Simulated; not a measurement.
## Electronic structure of CaAt2 in real space

```
CELL_PARAMETERS angstrom
4.52072 0.00000 0.00000
-2.26036 3.91506 0.00000
0.00000 0.00000 9.42931
ATOMIC_POSITIONS crystal
Ca 0.00000 0.00000 0.00000
At 0.33333 0.66667 0.19708
At 0.66667 0.33333 0.80292
```

Space group P-3m1; started from the CaI2 prototype, which need not be the ambient phase; changed on purpose from its base cell (volume × 1.040); the program warned that the cutoff is below the recommended one.

Theory: DFT PBEsol, scalar-relativistic, plane waves, PAW.

Core electrons are frozen (PAW), and the valence fields are smoothed inside the atomic spheres.

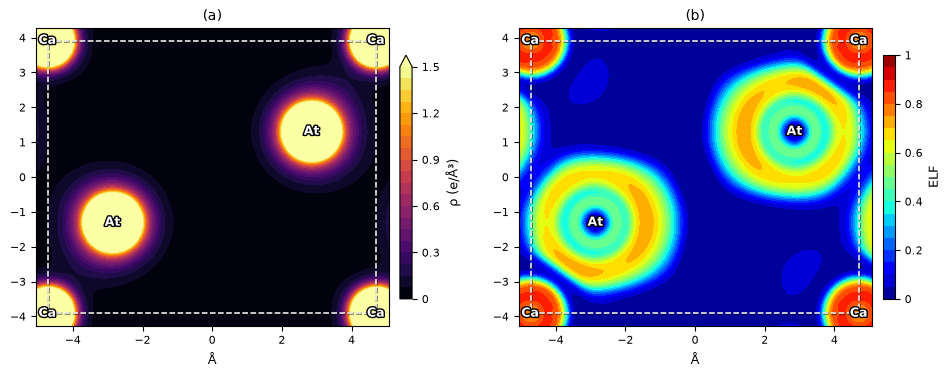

Figure 1. (a) valence pseudo-density; (b) electron localisation function on the (110) plane of the conventional cell.

What do the fields say about this system?

Answer. The section cuts through Ca and At sites. Ca–At (3.20 Å): ρ is about 0.19 e/Å³ halfway, with its minimum of 0.14 e/Å³ about 1.4 Å from Ca; the ELF peaks at about 0.70 in the valence shell of At, 1.4 Å from its nucleus, and is about 0.55 at the midpoint. The density dies away to nearly zero in the voids. The features right at Ca lie inside the PAW spheres, where the map follows smoothed inner orbitals and isn't to be read closely.

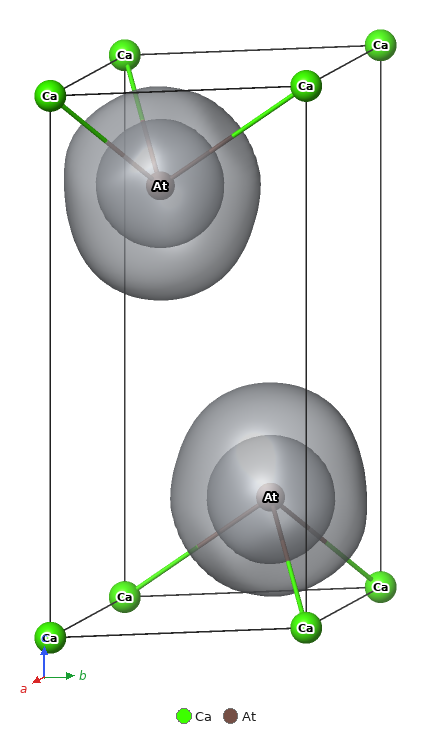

Figure 2. Isosurface of the electron localisation function at 0.55 (grey), seen slightly off an axis. Only the valence region is drawn (cores and ρ < 0.01 e/Å³ removed). Sticks mark near contacts.

Describe the localisation domains.

Answer. The ELF exceeds this value in two regions wrapped around At (the valence shell of each), counted in one cell of 3 atoms. Regions shared between cells count once.

Metal or insulator at this level of theory?

Answer. It is gapped, with a Kohn–Sham gap of 3.3 eV on the k-point mesh, an upper bound to the gap of this method.

Cost: a run of the PBEsol fixed-volume relaxation behind this (3 atoms in its input) took 18 s of wall time on 4 threads of Arm Neoverse V1, with a peak memory of 0.77 GiB. Launch command: `dft run input.yaml --threads 4 --pin off --max-ram 4096MiB --backend cpu --events-out ev --progress --plain --runs-dir out`. The host was shared, and the program was a development build.
